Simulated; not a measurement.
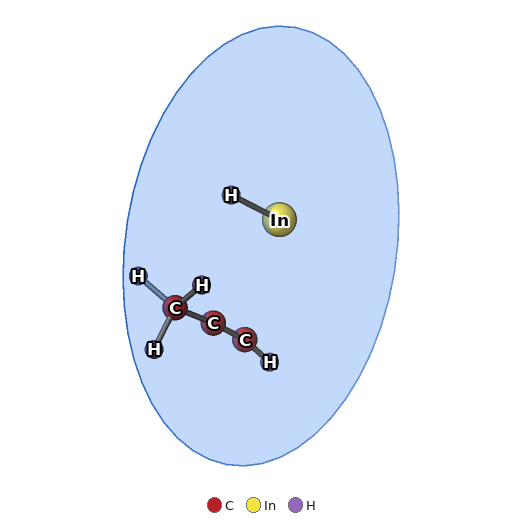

All proper rotation axes (lines) and mirror planes (discs) of the structure are drawn in. Distant atoms are faded towards the background colour. Computed geometry: PBE-D4/def2-SVP optimisation. No frequency run is at hand to confirm it as a minimum.

Q: Name the symmetry elements and the point group.

A: It has 1 mirror plane. Point group Cs. The group has 2 operations. The geometry is achiral, and symmetry allows a dipole moment.

Cost: the calculation behind this (9 atoms in its input) took 30 s of wall time on 2 threads of Arm Neoverse V2. The host was shared, and the program was a development build.
